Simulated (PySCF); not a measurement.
The calculation's input:

```
{"job": {"kind": "uv", "xc": "wB97X-D", "basis": "def2-SVPD", "nstates": 8, "ntriplets": 3}, "charge": 0, "multiplicity": 1}
N     -0.842374     2.108596    -0.318508
Si    -0.995098     0.609271     0.533497
Si    -2.895037    -0.438859    -0.279147
Ge     1.038162    -0.524385     0.146014
N      0.583687    -1.854715    -1.045262
Si     3.012105     0.376242    -0.761081
H     -1.616745     2.752505    -0.324915
H      0.021593     2.624833    -0.260412
H     -1.113145     0.818537     2.001192
H     -3.016176    -0.423503    -1.739001
H     -2.934477    -1.853286     0.118226
H     -4.138622     0.149355     0.234306
H      1.434547    -1.233382     1.485360
H      1.310038    -2.503197    -1.312714
H     -0.247264    -2.393873    -0.848190
H      4.128043    -0.576048    -0.771707
H      2.806245     0.822277    -2.140534
H      3.455758     1.545949     0.006459
```

Launched as:

```sh
OMP_NUM_THREADS=1 python probes_run.py task.json out
```

Geometry: GFN2-xTB.

Theory: PySCF, wB97X-D/def2-SVPD, SCF density, gas phase.

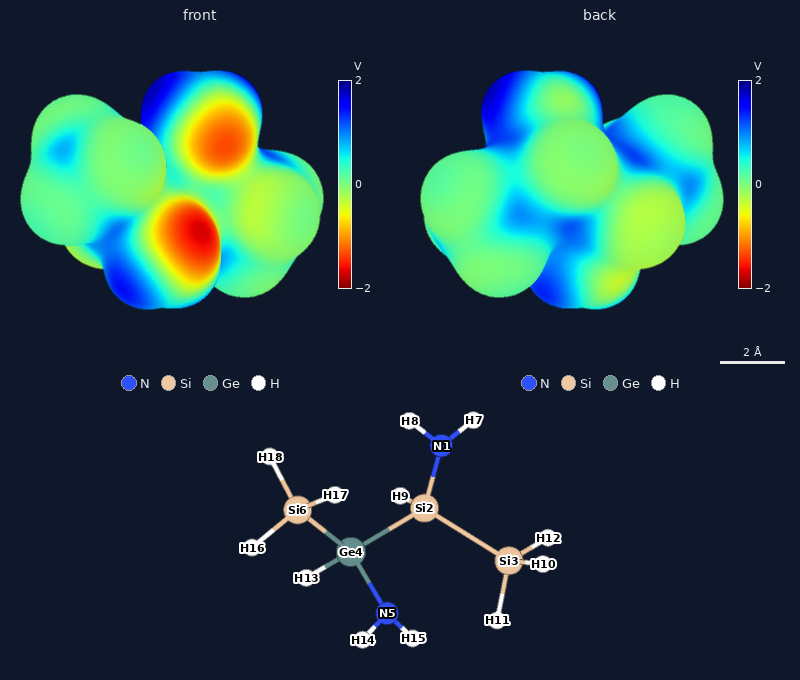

GeH12N2Si3. The molecular electrostatic potential painted on the density surface at 0.002 e/bohr³, seen from the front and from behind; red is negative and blue positive. The bare structure is drawn below in the same view.

Q: Where is the surface potential most negative and most positive?

A: The most negative region (about −1.6 V, or −37 kcal/mol for a unit charge) lies over N5, the most positive (about +1.7 V, or +39 kcal/mol for a unit charge) over H7 and H8. N5 is a likely acceptor of a hydrogen bond.

Q: What dipole moment does the calculation give?

A: Its dipole moment is 0.94 D.

Cost: the TDDFT wB97X-D/def2-SVPD run behind this (18 atoms in its input) took 3.2 min of wall time on one thread of Intel Xeon at 2.5 GHz, with a peak memory of 1.1 GiB. The host was shared, so the time is rough.
